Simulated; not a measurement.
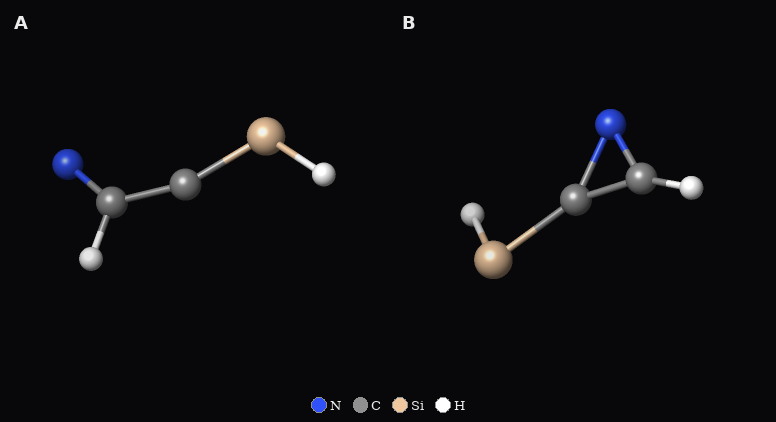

2 stationary structures of one formula. The species is neutral and a spin doublet. Geometries: PBE0-D4/def2-TZVP. Electronic energies: UHF-CCSD(T) (frozen core)/def2-TZVPP, without zero-point energy. No frequency run is at hand to confirm each as a minimum.

Rank them by energy, lowest first.

Answer. B is lowest (C1); A lies 0.815 eV above it (Cs).

Give E(B) − E(A) in eV at these levels too: ωB97M-V/def2-TZVPP; PBE-D4/def2-TZVPP; PBE0-D4/def2-TZVPP; PBE0-D4/def2-TZVP; r2SCAN-D4/def2-TZVPP; B3LYP-D4/def2-TZVPP; UHF-CCSD(T) (frozen core)/def2-TZVPP.

```
                               level  E(B) − E(A) (eV)
                  ωB97M-V/def2-TZVPP            −1.056
                   PBE-D4/def2-TZVPP            −0.740
                  PBE0-D4/def2-TZVPP            −0.911
                   PBE0-D4/def2-TZVP            −0.915
                r2SCAN-D4/def2-TZVPP            −0.647
                 B3LYP-D4/def2-TZVPP            −0.704
UHF-CCSD(T) (frozen core)/def2-TZVPP            −0.815
```

The determinant isn't a pure spin state (⟨S²⟩ up to 2.41).

Time and hardware: 14 timed runs behind this (inputs of 6 atoms) needed 3.9 s to 1.9 min of wall time each (median 10 s), on 2 threads of Arm Neoverse V1 or Arm Neoverse V2. The hosts were shared with other jobs. The program was a development build.
